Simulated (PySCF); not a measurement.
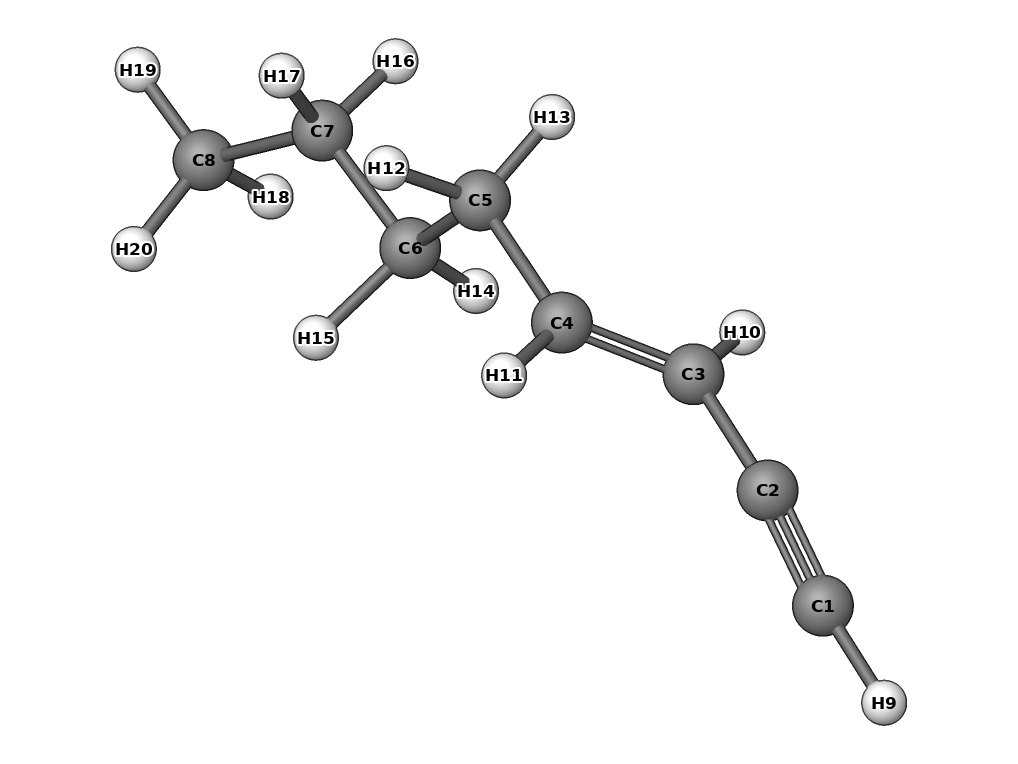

The questions are on isotropic NMR shieldings of the C atoms. Geometry: a frame of a GFN2-xTB molecular-dynamics simulation, not a minimum. Method: GIAO PBE0/pcSseg-1 NMR shielding, non-relativistic, gas phase (PySCF 2.14.0).

> Which C atom is the most shielded (lowest chemical shift)?

C8 (166.5 ppm).

> Which C atom is the least shielded (highest chemical shift)?

C4 (29.2 ppm).

> How wide is the range of C shifts?

137.3 ppm.

List the isotropic NMR shieldings of the C atoms.

```csv
atom,σ (ppm)
C1,96.2
C2,100.8
C3,65.5
C4,29.2
C5,149.1
C6,149.7
C7,158.8
C8,166.5
```

Run time: the PBE0/pcSseg-1 NMR shielding run behind this (20 atoms in its input) needed 83 s on one thread (processor not recorded).
